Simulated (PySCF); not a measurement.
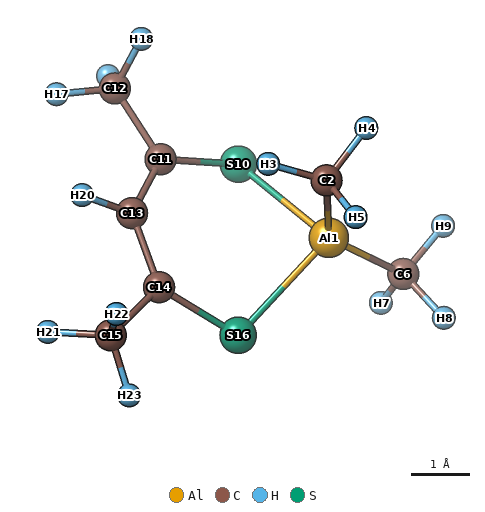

This is the input geometry for a relaxation of C₇H₁₃AlS₂. A ball-and-stick model, seen from a free direction.

The start comes from GFN2-xTB. Its atoms were then displaced at random by about 0.03 Å.

Method: PBE0-D3(BJ)/def2-SVP geometry optimisation, gas phase in PySCF.

```xyz
23

Al    1.8569   -0.0823    0.2661
C     1.0263   -0.6032    2.0050
H    -0.1100   -0.6287    2.0765
H     1.4956    0.0675    2.8095
H     1.3898   -1.6156    2.2338
C     3.6110    0.2954   -0.4688
H     3.6570    0.5984   -1.5096
H     4.2824   -0.6088   -0.4317
H     4.1665    1.0616    0.1557
S     0.5811    1.9136   -0.3419
C    -1.0243    1.3337   -0.1490
C    -1.9643    2.4007    0.2466
C    -1.5602    0.0890   -0.4183
C    -0.9476   -1.0824   -0.8992
C    -1.8385   -2.2666   -1.2015
S     0.7153   -1.3123   -1.3387
H    -3.0029    2.1262    0.0372
H    -1.8939    2.6285    1.3068
H    -1.7788    3.2968   -0.3031
H    -2.6147   -0.0284   -0.1850
H    -2.7425   -1.8985   -1.7973
H    -2.1592   -2.7192   -0.2908
H    -1.2877   -2.9759   -1.8243
```

**Predict the outcome.**

The atom that moves furthest after the best rigid fit is H3 (0.49 Å). Largest moves by element: H 0.49 Å, C 0.39 Å, S 0.21 Å, Al 0.10 Å. Near-neighbour distances that change, for instance: Al1–S10 2.446 → 2.329 Å, C2–H4 1.148 → 1.104 Å, C15–H21 1.144 → 1.100 Å, C14–S16 1.735 → 1.692 Å. Bond angles that change, for instance: C2–Al1–C6 139.2° → 123.0°, C2–Al1–S10 102.3° → 108.9°, C6–Al1–S10 102.6° → 109.1°. The energy falls by 56.4 kJ/mol in 9 geometry steps.

History of the run:

```json
{"step": "0", "E − E(0), kJ/mol": "0.00"}
{"step": "1", "E − E(0), kJ/mol": "-43.07"}
{"step": "2", "E − E(0), kJ/mol": "-47.50"}
{"step": "3", "E − E(0), kJ/mol": "-54.66"}
{"step": "4", "E − E(0), kJ/mol": "-55.46"}
{"step": "5", "E − E(0), kJ/mol": "-55.90"}
{"step": "6", "E − E(0), kJ/mol": "-56.17"}
{"step": "7", "E − E(0), kJ/mol": "-56.30"}
{"step": "8", "E − E(0), kJ/mol": "-56.35"}
{"step": "9", "E − E(0), kJ/mol": "-56.38"}
```

The structure at the end:

```xyz
23

Al    1.7829   -0.0153    0.2867
C     1.3952   -0.5934    2.1215
H     0.3125   -0.6490    2.3224
H     1.8318    0.0995    2.8611
H     1.8195   -1.5917    2.3257
C     3.6052    0.2464   -0.3889
H     3.6313    0.5625   -1.4441
H     4.1964   -0.6816   -0.3047
H     4.1393    1.0125    0.1991
S     0.5124    1.8767   -0.1945
C    -1.0984    1.3315   -0.1446
C    -2.0991    2.4161    0.1349
C    -1.5986    0.0471   -0.3771
C    -1.0033   -1.1042   -0.9160
C    -1.9408   -2.1923   -1.3573
S     0.6349   -1.4309   -1.1843
H    -3.1234    2.1149   -0.1235
H    -2.0672    2.6718    1.2070
H    -1.8339    3.3321   -0.4136
H    -2.6874   -0.0248   -0.2868
H    -2.8364   -1.7828   -1.8470
H    -2.2755   -2.7544   -0.4682
H    -1.4401   -2.9010   -2.0292
```

The end point in the same view:

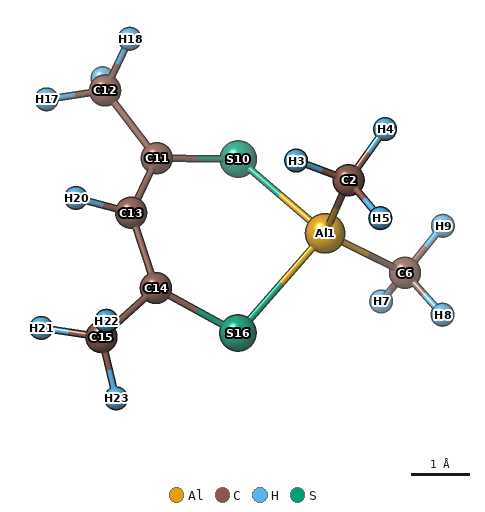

Timing: the PBE0-D3(BJ)/def2-SVP geometry optimisation behind this (23 atoms in its input) took 92 s of wall time on 2 threads of AMD EPYC 9R45, with a peak memory of 1.4 GiB. The host was shared with other jobs.
